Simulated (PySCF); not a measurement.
# doublet [C2H2Cl2]+ at 6 levels

We compute a comparison of 6 runs (U-r2SCAN/6-311+G**, U-wB97M-V/6-311+G**, UB2PLYP/6-311+G**, UB3LYP/6-311+G**, UBHLYP/6-311+G**, UPBE0/6-311+G**) of doublet [C2H2Cl2]+. Input form: a Python script.

Program for the calculation: PySCF 2.14.0.

## 1. Starting point

[C2H2Cl2]+ has 6 atoms, charge +1, and is taken as a doublet. As SMILES of the parent species, `Cl/C=C\Cl`. The shape is that of a GFN2-xTB optimisation. That shape belongs to the parent species and isn't relaxed for this state.

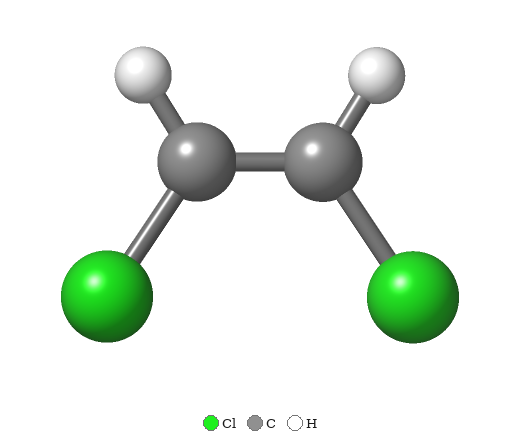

Viewed from a chosen angle; chlorine green, carbon grey, hydrogen white.

## 2. The energy at U-r2SCAN/6-311+G(d,p) (run 1)

input.py

```python
from pyscf import gto, dft

mol = gto.Mole()
mol.atom = '''
Cl     1.298393    -3.535621    -0.848033
C      1.227736    -0.401057    -0.048471
C     -0.884600     0.920769     0.196645
Cl    -3.838582    -0.320687    -0.250502
H      3.058956     0.442120     0.248518
H     -0.861923     2.894494     0.701844
'''
mol.charge = 1
mol.max_memory = 1860
mol.verbose = 3
mol.unit = 'bohr'
mol.spin = 1
mol.basis = '6-311+g**'
mol.build()

mf = dft.UKS(mol, xc='r2scan')
mf.conv_tol = 1e-10
mf.grids.level = 5
mf.kernel()
if not mf.converged:
    mf = mf.newton().run(mf.mo_coeff, mf.mo_occ)

etot = mf.e_tot
print('E(%s) = %.9f' % ('R2SCAN', etot))
```

The run is started by

```sh
$ OMP_NUM_THREADS=1 python input.py
```

Standard output:

```text
WARN: HOMO -0.277067823256278 >= LUMO -0.277067823256275

converged SCF energy = -997.366065687904  <S^2> = 0.75214171  2S+1 = 2.0021406
E(R2SCAN) = -997.366065688
```

Wall time 1.9 min (1 thread of Arm Neoverse V1, shared host); peak memory 0.69 GiB.

## 3. A single-point energy at U-wB97M-V/6-311+G(d,p) (run 2)

calc.py

```python
from pyscf import gto, dft

molecule = gto.M(
    atom='''
Cl   0.687080  -1.870970  -0.448760
C    0.649690  -0.212230  -0.025650
C   -0.468110   0.487250   0.104060
Cl  -2.031290  -0.169700  -0.132560
H    1.618730   0.233960   0.131510
H   -0.456110   1.531700   0.371400
''',
    basis='6-311+g**',
    charge=1,
    spin=1,
    verbose=4,
    max_memory=1860,
)

myscf = dft.UKS(molecule)
myscf.xc = 'wb97m-v'
myscf.nlcgrids.level = 1
myscf.conv_tol = 1e-10
myscf.grids.level = 5
myscf.kernel()
if not myscf.converged:
    myscf = myscf.newton().run(myscf.mo_coeff, myscf.mo_occ)

etot = myscf.e_tot
print('Final energy', etot)
```

The run is started by

```sh
$ OMP_NUM_THREADS=1 python calc.py
```

Standard output:

```text
PySCF version 2.14.0

[... 65 lines left out ...]
WARN: HOMO -0.255133846494626 >= LUMO -0.255133846494638
[... 50 lines left out ...]
converged SCF energy = -997.390518345113  <S^2> = 0.75468768  2S+1 = 2.0046822
Final energy -997.3905183451132
```

Wall time 2.8 min (1 thread of Arm Neoverse V1, shared host); peak memory 0.72 GiB.

Runs 3 to 5 aren't shown in full; the table further down has their settings and results.

## 4. The energy at UPBE0/6-311+G(d,p) (run 6)

input.py

```python
from pyscf import gto, dft

mol = gto.M(
    atom='''
Cl   0.687080  -1.870970  -0.448760
C    0.649690  -0.212230  -0.025650
C   -0.468110   0.487250   0.104060
Cl  -2.031290  -0.169700  -0.132560
H    1.618730   0.233960   0.131510
H   -0.456110   1.531700   0.371400
''',
    spin=1,
    max_memory=1860,
    basis='6-311+g**',
    charge=1,
    verbose=4,
)

mf = dft.UKS(mol, xc='pbe0')
mf.conv_tol = 1e-10
mf.grids.level = 5
mf.kernel()
if not mf.converged:
    mf = mf.newton().run(mf.mo_coeff, mf.mo_occ)

energy = mf.e_tot
print(f'total energy: {energy:.8f} hartree')
```

The run is started by

```sh
$ OMP_NUM_THREADS=1 python input.py
```

Standard output:

```text
PySCF version 2.14.0

[... 54 lines left out ...]
WARN: HOMO -0.274308031598208 >= LUMO -0.274308031598209
[... 50 lines left out ...]
converged SCF energy = -997.074898259892  <S^2> = 0.75269002  2S+1 = 2.0026882
total energy: -997.07489826 hartree
```

Run time: 47 s. Hardware: 1 thread of Arm Neoverse V1, shared host; peak memory 0.66 GiB.

## 5. The series

```csv
run,level,nlc grid,frozen core orbitals,energy (Eh),HOMO energy (eV),LUMO energy (eV),⟨S²⟩,wall time
1,U-r2SCAN/6-311+G**,–,–,-997.366066,-13.73,-12.57,0.752,1.9 min
2,U-wB97M-V/6-311+G**,1,–,-997.390518,-16.70,-9.86,0.755,2.8 min
3,UB2PLYP/6-311+G**,–,12,-997.099460,-15.75,-10.52,0.756,53 s
4,UB3LYP/6-311+G**,–,–,-997.504852,-14.38,-12.05,0.752,49 s
5,UBHLYP/6-311+G**,–,–,-997.418169,-15.80,-10.89,0.755,47 s
6,UPBE0/6-311+G**,–,–,-997.074898,-14.68,-11.86,0.753,47 s
```

## 6. Results

| quantity | value |
| --- | --- |
| run 6: total energy | -997.07490 Eh |
| run 6: HOMO energy (highest over α and β) | -14.68 eV |
| run 6: LUMO energy (lowest over α and β) | -11.86 eV |
| run 6: ⟨S²⟩ | 0.753 |

Totals of different functionals can't be ranked against each other. All runs together took 8 min, the longest 2.8 min.
